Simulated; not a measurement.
**Run report: ThS, single-point calculation**

System: ThS (Fm-3m, 2 atoms in the cell).
Method: DFT PBEsol, scalar-relativistic, plane waves, PAW, no spin polarisation.

The structure was built on a prototype by a generator; it need not be a known phase.

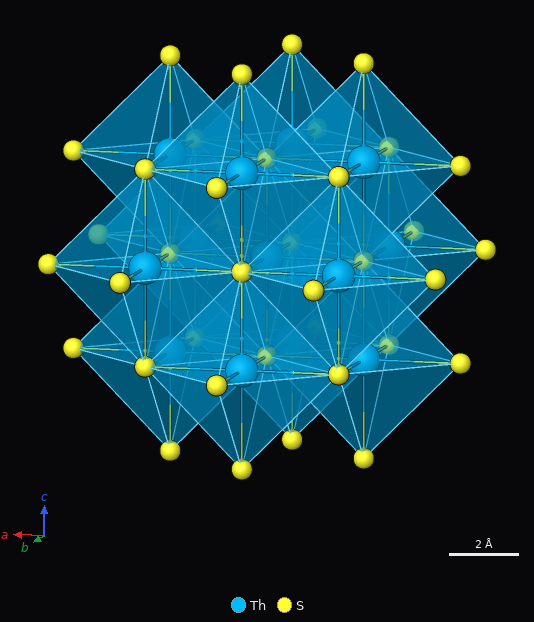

The structure as given in the input (polyhedral view of the cell 4 times as large as that of the calculation, set on its symmetry axes, seen at an oblique angle; polyhedra are completed across the faces of the cell).

Input file:
```yaml
crystal:
  lattice:
    - [0.0, 2.9005944085, 2.9005944085]
    - [2.9005944085, 0.0, 2.9005944085]
    - [2.9005944085, 2.9005944085, 0.0]
  atoms:
    - { symbol: Th, position: [0.5, 0.5, 0.5] }
    - { symbol: S, position: [0.0, 0.0, 0.0] }
basis:
  ecutwfc: 420
kpoints:
  mp_grid: { grid: [16, 16, 16] }
hamiltonian:
  xc: pbesol
scf:
  occupations: { method: gaussian, width: 0.15 }
output:
  forces: true
  stress: true
  eigenvalues: true
```

Run on 2 threads of Arm Neoverse V2, 24 GiB of memory available, shared host.

Command:
```bash
dft run input.yaml --threads 2 --pin off --max-ram 5120MiB --backend cpu --events-out ev --progress --plain --runs-dir out
```

Output:
```
Engine: dft, aarch64-unknown-linux-gnu
Pseudopotentials: kind: paw
Pseudopotential: Th, paw, valence charge 12, recommended cutoff 420 eV (normal), Th.paw
Pseudopotential: S, paw, valence charge 6, recommended cutoff 420 eV (normal), S.paw
Functional definition: PBEsol
  exchange = pbesol_x
  correlation = pbesol_c
Crystal: 2 atoms, lattice volume = 48.808 Å³
Basis set: ecut = 420 eV, 941 PW (Γ), exchange–correlation on 60×60×60 points (8 copies of the dense FFT grid, shifted against one another)
Bands: 13, of which v1, the nominal top of the filled ones, is band 9 counted from 1 (8 counted from 0)
Symmetry: 48 space group operations
Space group: Fm-3m (ITA 225), of the structure as read, at distance tolerance 3.7e-5 Å
k-points: 145 of 4096
Non-local potential: Th, projectors of the file, l = 0: 3, l = 1: 2, l = 2: 2, l = 3: 3
Non-local potential: S, projectors of the file, l = 0: 2, l = 1: 2, l = 2: 2
PAW form: soft (Blöchl's): semilocal exchange-correlation on the pseudo side does not see the compensation charge
PAW frozen core: Th, regenerated for the run's functional, and the local potential with it (the file was generated under x = pbe(κ = 0.804, μ = 0.2195149727645171), c = pbe(β = 0.06672455060314922))
PAW frozen core: S, regenerated for the run's functional, and the local potential with it (the file was generated under x = pbe(κ = 0.804, μ = 0.2195149727645171), c = pbe(β = 0.06672455060314922))
PAW one-centre angular grid: Th, 590 points (default); XC on 64 Gauss nodes
PAW one-centre angular grid: S, 110 points (default); XC on 64 Gauss nodes
Initial density: superposition of atomic densities (neutral atoms: chi_scale 0, normalization atom), corrected by the library's trained network
Initial wavefunctions: pseudopotential atomic-orbital guess
Functional: x = pbesol(κ = 0.804, μ = 0.12345679012345678), c = pbesol(β = 0.046)
SCF iter   1: F=—  HF=-13944.841095 eV  |F-HF|=—  |Δ(HF+E_count)|=         —  Δρ=3.83e-3  dr2=8.73e-3  ethr=1.77e-3  ⟨swp⟩=4.3  Hψ=9561  notcnv=0
preconditioner: auto → Kerker (q_TF=auto, 2.310 Å⁻¹)  [metal: Δε(μ)=0.009 eV  Ē_g=11.725 eV  σ=0.150 eV  W_gap=0.04  n_scr=14 (ndim 8)  ℏωp=21.3 eV  f_vac=0.000  D(μ)=1.50/eV (n_scr^D=14)]
SCF iter   2: F=—  HF=-13944.838913 eV  |F-HF|=—  |Δ(HF+E_count)|=   2.18e-3  Δρ=1.93e-3  dr2=1.80e-3  ethr=4.85e-5  ⟨swp⟩=2.1  Hψ=3915  notcnv=0
SCF iter   3: F=—  HF=-13944.838698 eV  |F-HF|=—  |Δ(HF+E_count)|=   2.15e-4  Δρ=3.44e-4  dr2=5.13e-5  ethr=9.99e-6  ⟨swp⟩=2.1  Hψ=2548  notcnv=0
SCF iter   4: F=—  HF=-13944.838694 eV  |F-HF|=—  |Δ(HF+E_count)|=   4.45e-6  Δρ=9.00e-5  dr2=3.85e-6  ethr=2.85e-7  ⟨swp⟩=2.4  Hψ=2843  notcnv=0
SCF iter   5: F=—  HF=-13944.838694 eV  |F-HF|=—  |Δ(HF+E_count)|=   2.07e-7  Δρ=2.03e-5  dr2=1.94e-7  ethr=2.14e-8  ⟨swp⟩=2.3  Hψ=2822  notcnv=0
SCF iter   6: F=-13944.838694 eV  HF=-13944.838694 eV  |F-HF|=7.02e-10  |Δ(HF+E_count)|=   9.17e-9  Δρ=4.27e-6  dr2=1.00e-8  ethr=5.56e-10  ⟨swp⟩=5.0  Hψ=8578  notcnv=0
SCF 1 converged in 6 iterations: F = -13944.838694 eV  dr2 = 1.00e-8
  greatest PAW one-centre occupation: 0.978 electrons in one spin orbital (limit 2), on the Th atom at site 0 (counted from 0), in its partial waves of l = 0
```

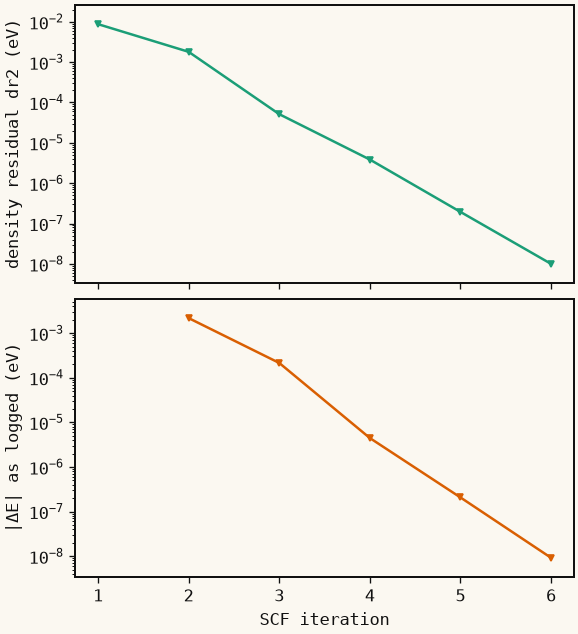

Convergence of the self-consistent field: density residual dr2 and size of the energy change against the SCF iteration. The residual falls at every step.

```
SCF converged after 6 iterations
Free energy (F): -13944.838694 eV
Harris-Foulkes:  -13944.838694 eV  (|F-HF|=7.02e-10)
Internal energy: -13944.821767 eV  (E = F + TS)
E sigma→0 (E₀):  -13944.830230 eV
Entropy (-TS):   -0.016927 eV (-8.464 meV/atom)
Fermi energy:    14.035289 eV
--- Per-component energies (eV) ---
  E_band       = 4.136940
  E_kinetic    = 333.683255
  E_local      = -415.593736  (includes V_loc(G=0)·N_el)
  E_nonlocal   = 189.417154
  E_hartree    = 108.217131
  E_xc         = -482.687602
  E_vxc        = -266.127610  (∫ρ·V_xc dr)
  E_paw        = -12459.058448  (= ΣΔE_a)
  E_vpaw       = -53.677590  (= ΣTr[D̂ρ^β])
  E_aug_tail   = 0.000001  (compensation charges beyond the density's cutoff)
  E_ewald      = -1218.998799
  E_core_change = 0.199278  (= ΣΔE_core)
  E_smearing   = -0.016927  (= −TS)
  E_closure    = 0.000000  (closes the sum)
  Σ components = -13944.838694   (vs F -13944.838694, Δ=0.00e0)
--- Forces (eV/Å), atoms counted from 1 ---
  atom   1  Th     0.00000000     0.00000000     0.00000000
  atom   2  S     -0.00000000     0.00000000    -0.00000000
  max |Σ_I F_I| component: 6.44e-30 eV/Å
--- Stress (GPa, compression-positive) ---
       -8.454392      -0.000000       0.000000
        0.000000      -8.454392      -0.000000
       -0.000000       0.000000      -8.454392
  P = ⅓ Tr σ = -8.4544 GPa (-84.544 kbar)
--- Band table (eV; the first three rows and the last of 145) ---
  k-point 0: bands = ["-26.0164", "-3.7102", "-3.7102", "-3.7102", "-0.6580", "9.9922", "9.9922", "9.9922", "13.5483", "13.5483", "13.5483", "14.3553", "14.6831"]
  k-point 1: bands = ["-26.0147", "-3.7896", "-3.7130", "-3.7130", "-0.5622", "9.8282", "9.9110", "9.9110", "13.4785", "13.6024", "13.6024", "14.5645", "14.7864"]
  k-point 2: bands = ["-26.0096", "-3.9941", "-3.7212", "-3.7212", "-0.3099", "9.4176", "9.6990", "9.6990", "13.3699", "13.7577", "13.7577", "15.0446", "15.0446"]
  k-point 144: bands = ["-25.9544", "-4.3144", "-4.3144", "-4.2785", "0.2472", "8.4371", "9.8613", "9.8613", "13.6634", "13.6634", "15.6436", "15.6436", "15.7520"]
```

Results in brief:

```json
{"quantity": "outcome", "value": "converged"}
{"quantity": "space group (tolerance 0.01 Å)", "value": "Fm-3m (225)"}
{"quantity": "electrons treated", "value": "18"}
{"quantity": "free energy", "value": "−13944.8387 eV"}
{"quantity": "Fermi energy", "value": "14.035 eV"}
{"quantity": "gap on the k-point mesh", "value": "none (metallic)"}
{"quantity": "pressure", "value": "−8.45 GPa"}
{"quantity": "largest force (length of the vector)", "value": "under 0.001 eV/Å"}
{"quantity": "wall time", "value": "2.7 s (CPU time 5.1 s)"}
{"quantity": "peak memory", "value": "0.38 GiB"}
```

Notes:

Spin–orbit coupling is left out, which matters for Th. The cell is under a tension of 8.5 GPa at this level, so it is not at its equilibrium volume.
